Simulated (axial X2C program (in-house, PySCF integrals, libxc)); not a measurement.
Relativistic diatomic calculation, with input and output: HfLi⁻

- system: HfLi⁻, single determinant with Ω = 2 (not the lowest found).
- method: PBE0, two-component X2C with atomic mean-field Coulomb and Gaunt terms, Hf dyall-acv3z, Li dyall-av3z (cores contracted) (axial X2C program (in-house, PySCF integrals, libxc))

## Output
```
two-component X2C + atomic mean field  PBE0
basis functions 245  fitting functions 1169  grid points 5087
iter        total energy     max residual
   1     -15083.862125828     7.69e-01
   2     -15083.864306970     5.50e-04
   3     -15083.864309542     6.36e-05
   4     -15083.864309514     1.37e-04
   5     -15083.864309694     1.09e-05
   6     -15083.864309708     7.47e-06
   7     -15083.864309717     4.42e-06
   8     -15083.864309723     2.84e-06
   9     -15083.864309728     1.53e-06
  10     -15083.864309729     5.99e-07
converged
one-electron -20772.65385866  Coulomb 5980.75236348  exact exchange -77.37356432  xc functional -237.21131100  nuclear repulsion 35.33300697  atomic mean-field constant -12.71094620
```

## The points of the curve

```tsv
R (Å)	E (hartree)	dipole (D; origin at the first atom, positive when the second is positive)	highest filled (eV)	lowest empty (eV)
3.041	−15083.863859	−9.83	0.36	1.30
3.138	−15083.864251	−9.89	0.33	1.31
3.235	−15083.864310	−9.99	0.31	1.31
3.348	−15083.864025	−10.15	0.28	1.32
3.462	−15083.863473	−10.35	0.25	1.33
```

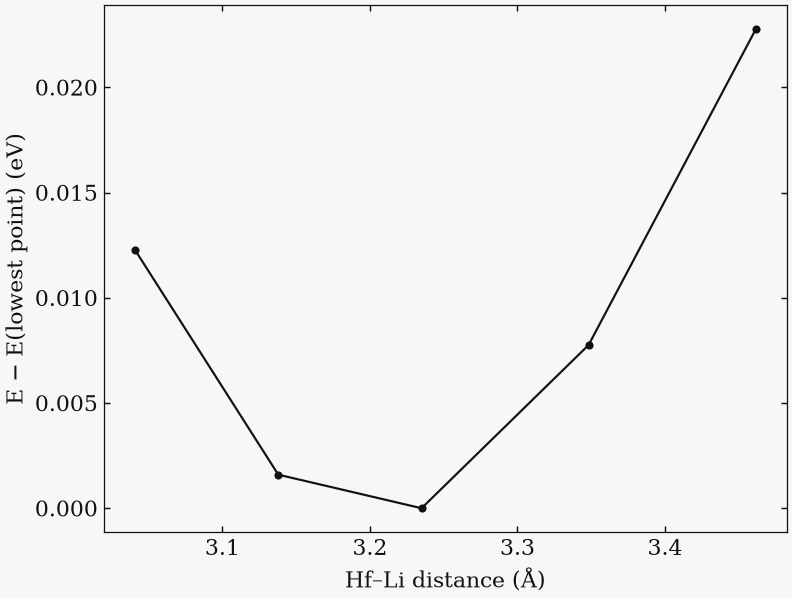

Figure 1. Energy at 5 bond lengths, for one set of occupations held fixed; the line joins the points. A polynomial of degree 3 through 5 points gives rₑ = 3.202 Å, ωₑ = 184.5 cm⁻¹ and Bₑ = 0.2435 cm⁻¹. The minimum lies 0.36 eV below Hf + Li⁻, each computed as one determinant at the same level.

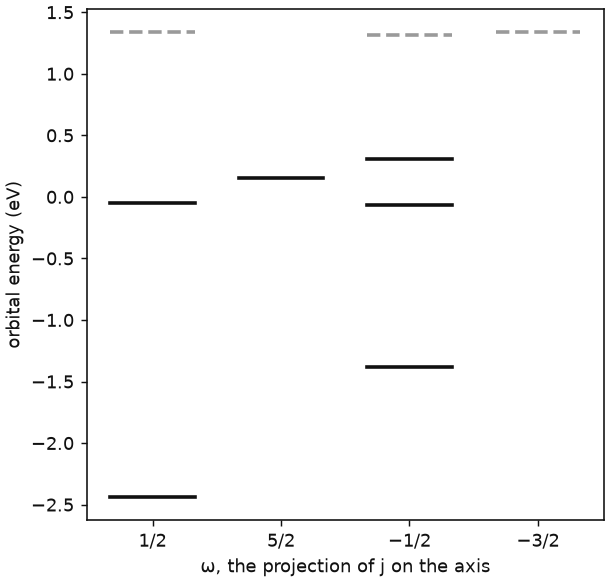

Figure 2. Orbital energies near the frontier at 3.23 Å, filled (solid) and empty (dashed). The highest filled spinor (−1/2; 41 % Li s, 26 % Hf p) lies at 0.31 eV, the lowest empty one (−1/2; 81 % Li p, 13 % Li s) at 1.31 eV. A filled level above zero is held only by the finite basis .

## The input
```
{"zs": [72, 3], "q": -1, "bas": ["dyall-acv3z", "dyall-av3z"], "levels": ["PBE0", "HF", "PW91"], "cc": true, "r0": 2.85, "thr": -1.0, "nmax": 90, "npts": 10, "nst": 2, "ntry": 6}
```

The line is the task of a batch: nuclear charges, charge, bases, the levels to run, a first guess of the distance and further settings. This report covers PBE0 with spin-orbit coupling. The log is that of the reference distance 3.235 Å.

The run was one of a batch that the task file lists, launched with:
```bash
python <driver script> task.json out
```

## Results in brief

| quantity | value |
| --- | --- |
| outcome | converged; a filled level lies above zero |
| bond length rₑ | 3.202 Å |
| ωₑ | 184.5 cm⁻¹ |
| energy at the minimum | −15083.86432 hartree |
| depth below the fragments | 0.36 eV |
| hardware | 1 thread of Arm Neoverse V1, 24 GiB of memory available, shared host |
| wall time | 8.7 s |

## Notes

The highest filled level (PBE0, up to 0.36 eV) lies above zero. That is common for anions, where the functional's self-interaction leaves the outer electrons unbound; only the finite basis holds them, so such levels depend on it. To bear in mind: 5 of the 10 points asked for were kept.
